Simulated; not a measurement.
# Calculations on CH₅ClSn

Part 1: Relaxation

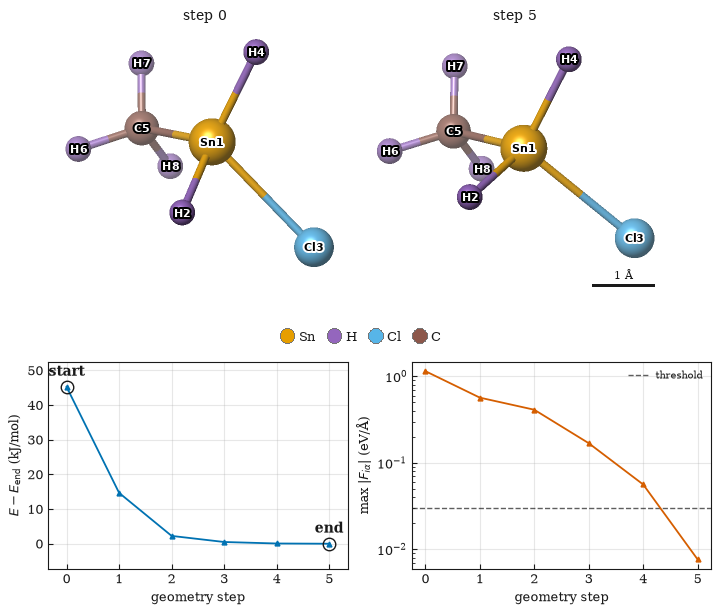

First and last geometry of a relaxation of CH5ClSn, with the history of the run. Style: ball-and-stick. Shown from a free direction.

The run was meant to prepare an end point of a later path (reaction) calculation, from a guessed geometry; whether the relaxed structure still is that end point isn't judged here.

These are results of RKS B3LYP/def2-SVP, not measurements.

Input file:
```yaml
crystal:
  periodic: [false, false, false]
  atoms:
    - { symbol: Sn, position_ang: [-0.013407, 0.007569, 0.198726] }
    - { symbol: H, position_ang: [0.403065, 0.018468, 1.865416] }
    - { symbol: Cl, position_ang: [2.374846, -0.138627, 0.157468] }
    - { symbol: H, position_ang: [-0.533944, 1.48718, -0.505569] }
    - { symbol: C, position_ang: [-0.934929, -1.744943, -0.667529] }
    - { symbol: H, position_ang: [-1.444585, -2.316966, 0.12474] }
    - { symbol: H, position_ang: [-1.664598, -1.450786, -1.43687] }
    - { symbol: H, position_ang: [-0.148848, -2.367395, -1.122884] }
basis:
  gaussian: { orbitals: def2-SVP }
hamiltonian:
  xc: b3lyp
relax:
  f_tol: 0.03
  max_steps: 50
```

Run as
```bash
dft run input.yaml --threads 2 --pin off --max-ram 3072MiB --backend cpu --events-out ev --progress --plain --runs-dir out
```

### What do the curves and the structures tell?

It converged. The energy falls by 45.3 kJ/mol in 5 geometry steps. The largest force component goes from 1.1 to 0.0076 eV/Å. The atom that moves furthest after the best rigid fit is H2 (0.45 Å). By element the largest moves are H 0.45 Å, Cl 0.39 Å, Sn 0.11 Å, C 0.07 Å. Among the contacts that change: Sn1–Cl3 2.393 → 2.387 Å, Sn1–C5 2.161 → 2.165 Å. Bond angles that change, for instance: H2–Sn1–Cl3 77.0° → 105.7°, H2–Sn1–C5 119.8° → 113.4°, H2–Sn1–H4 117.7° → 111.5°. Cost: 24 s on 2 threads of Arm Neoverse N1 (shared host), peak memory 0.17 GiB.

Part 2: Relaxation

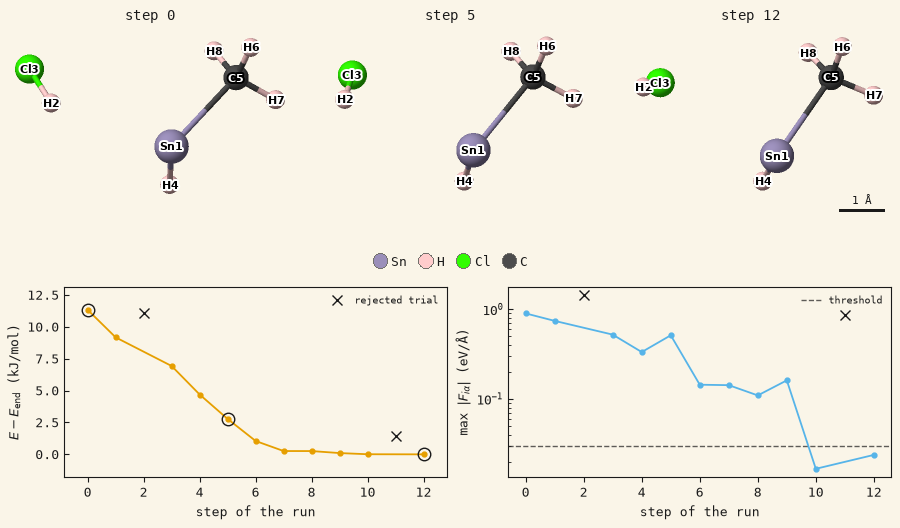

Frames of a relaxation of CH5ClSn, marked on the history of the run. The picture is a ball-and-stick view, seen at a tilt.

The run was meant to prepare an end point of a later path (reaction) calculation, from a guessed geometry; whether the relaxed structure still is that end point isn't judged here.

Method: RKS B3LYP/def2-SVP.

The input:
```yaml
crystal:
  periodic: [false, false, false]
  atoms:
    - { symbol: Sn, position_ang: [-0.794246, 0.146022, 0.363013] }
    - { symbol: H, position_ang: [1.701142, 0.23156, 1.917583] }
    - { symbol: Cl, position_ang: [2.715447, -0.148715, 1.13544] }
    - { symbol: H, position_ang: [-0.646962, 1.12072, -1.131205] }
    - { symbol: C, position_ang: [-1.191752, -1.728913, -0.76029] }
    - { symbol: H, position_ang: [-1.432103, -2.566176, -0.088736] }
    - { symbol: H, position_ang: [-2.019609, -1.575397, -1.472488] }
    - { symbol: H, position_ang: [-0.294319, -1.984602, -1.349818] }
basis:
  gaussian: { orbitals: def2-SVP }
hamiltonian:
  xc: b3lyp
relax:
  f_tol: 0.03
  max_steps: 50
```

Command:
```bash
dft run input.yaml --threads 2 --pin off --max-ram 3072MiB --backend cpu --events-out ev --progress --plain --runs-dir out
```

**Describe the path.**

The atom that moves furthest after the best rigid fit is Cl3 (0.76 Å). By element the largest moves are Cl 0.76 Å, H 0.41 Å, Sn 0.24 Å, C 0.11 Å. Among the contacts that change: Sn1–Cl3 3.606 → 3.084 Å, H2–Cl3 1.336 → 1.294 Å, Sn1–C5 2.222 → 2.234 Å, Sn1–H4 1.790 → 1.795 Å. Among the angles between lasting bonds that change: Sn1–C5–H8 108.7° → 111.8°, Sn1–C5–H7 110.1° → 107.5°. The energy falls by 11.3 kJ/mol in 10 accepted moves (12 points after the start). Largest force component: 0.9 eV/Å at the start, 0.024 eV/Å at the end. The line search rejected the trial steps at points 2, 11 of the run, counted from 0. The forces were under the threshold at step 10 (counted from 0), but the run went on from there. From step 0 to 5: Cl3 moves most (0.54 Å), energy −8.55 kJ/mol. From step 5 to 12: H2 moves most (0.27 Å), energy −2.78 kJ/mol.

Limits of the set-up: the start holds two separate molecules, 2.9 Å apart at their closest, whose relative position is a soft coordinate and is computed without a dispersion correction.

Part 3: Path

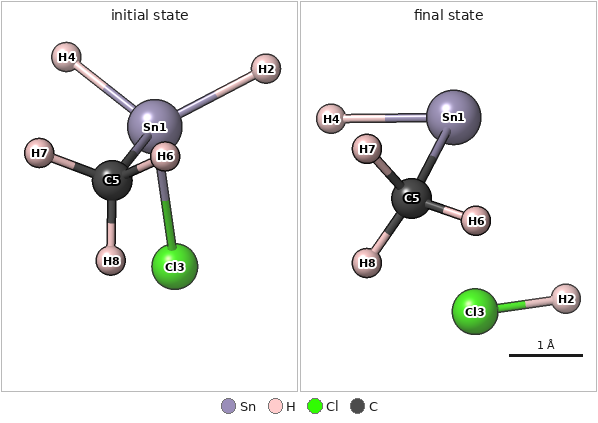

The two relaxed end points of a path for CH$_{5}$ClSn. A ball-and-stick model, seen from a free direction.

These are results of an electronic-structure code, RKS B3LYP/def2-SVP, not measurements.

Settings: 7 movable images; climbing image; force threshold 0.03 eV/Å; iteration limit 60.

Start:
```xyz
8

Sn    0.0773   -0.0081    0.2641
H    -0.0399    0.0256    1.9793
Cl    2.4068   -0.1980   -0.2196
H    -0.4213    1.4830   -0.4324
C    -0.8800   -1.7326   -0.6295
H    -1.4057   -2.3111    0.1432
H    -1.5941   -1.4053   -1.3983
H    -0.1053   -2.3590   -1.0934
```

End:
```xyz
8

Sn   -0.9979    0.3130    0.2301
H     1.7702   -0.0372    2.2632
Cl    1.9550   -0.1528    0.9882
H    -0.3207    1.1090   -1.2298
C    -1.0699   -1.6846   -0.7678
H    -1.3182   -2.4871   -0.0567
H    -1.8594   -1.6430   -1.5393
H    -0.1216   -1.9228   -1.2743
```

**What barrier does the band find between them, and by what path?**

The highest point, image 4, lies 44.1 kcal/mol above the start and 13.5 kcal/mol above the end; the end is at +30.6 kcal/mol relative to the start. A hydrogen atom shifts from one atom to another. Breaking: Sn1–H2 (1.72 → 1.82 at the top → 3.45 Å). Forming: H2–Cl3 (3.30 → 1.72 at the top → 1.29 Å). The band converged in 18 iterations. The largest component of the band force went from 5.2 to 0.019 eV/Å. The climbing image converged on the top of the path. Its vibrational analysis gives one imaginary mode (929i cm⁻¹), as a transition state must have.

Energies of the converged images:

```tsv
image	path (Å)	E (kcal/mol)
0	0.00	0.0
1	0.62	-0.1
2	1.24	1.9
3	1.86	21.9
4	2.48	44.1
5	2.93	35.4
6	3.37	32.3
7	3.82	30.9
8	4.26	30.6
```

The geometry at the top of the path:

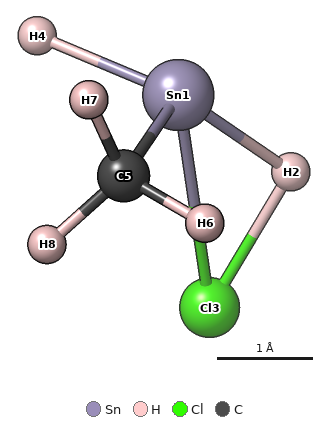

The run took 7.2 min on 2 threads of Arm Neoverse N1, with other jobs on the host, peak memory 0.18 GiB.
